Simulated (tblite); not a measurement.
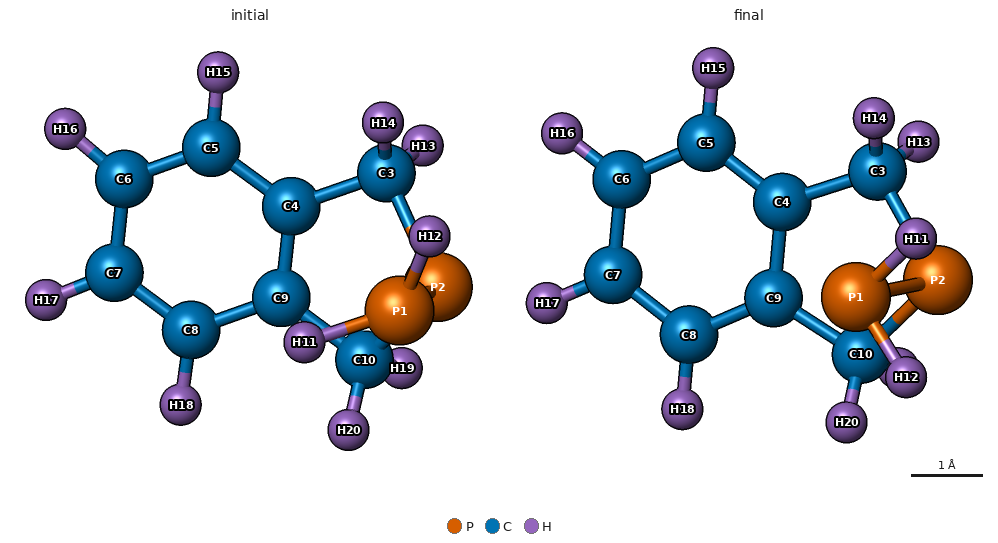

The structure of C$_{8}$H$_{10}$P$_{2}$ before (left) and after (right) a relaxation, at one scale.

A ball-and-stick model, seen at a tilt.

Theory: tblite, GFN2-xTB geometry optimisation, gas phase. 

> What changed between the two?

The atom that moves furthest after the best rigid fit is H11 (2.21 Å). Largest moves by element: H 2.21 Å, P 0.65 Å, C 0.21 Å. Near-neighbour distances that change, for instance: C4–C9 1.333 → 1.392 Å, P1–H11 1.439 → 1.395 Å, P1–H12 1.430 → 1.394 Å, C4–C5 1.412 → 1.384 Å. Among the angles between lasting bonds that change: H11–P1–H12 115.0° → 92.0°, P2–P1–H11 114.7° → 92.5°, P2–P1–H12 113.3° → 92.3°. Over 173 geometry steps the energy falls by 163.1 kJ/mol.
